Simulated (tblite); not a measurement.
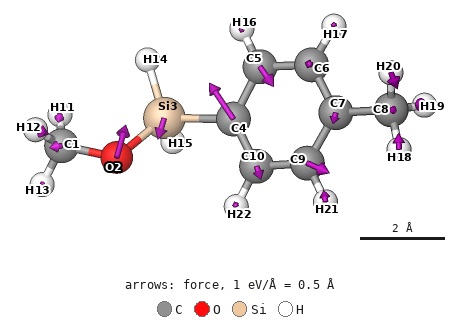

Starting geometry of C8H12OSi with the computed forces as purple arrows. A ball-and-stick model, seen at a tilt.

These are results of tblite 0.8.0, GFN2-xTB geometry optimisation, gas phase, not measurements. 

Question: Is this structure relaxed? If not, where do the atoms go?

Answer: It isn't relaxed: the largest force vector, on C4, is 2.17 eV/Å. The final displacements have little in common with the starting forces (cosine between the two patterns 0.15). Over 179 geometry steps the energy falls by 0.472 eV. H12 moves most after the best rigid fit: 2.01 Å. Largest moves by element: H 2.01 Å, C 0.64 Å, Si 0.49 Å, O 0.33 Å. Some distances before and after: O2–Si3 1.692 → 1.623 Å, C4–C10 1.362 → 1.390 Å, C1–H12 1.119 → 1.091 Å, C8–H18 1.109 → 1.087 Å. Among the angles between lasting bonds that change: C1–O2–Si3 112.5° → 127.5°, O2–Si3–C4 111.6° → 103.3°, H18–C8–H20 113.4° → 108.3°. Among other motions, torsion angles change about C1–O2 by about 70°, Si3–C4 by about 45°, C7–C8 by about 30°. Cost: 2.9 s on 1 thread of Arm Neoverse N1 (shared host).
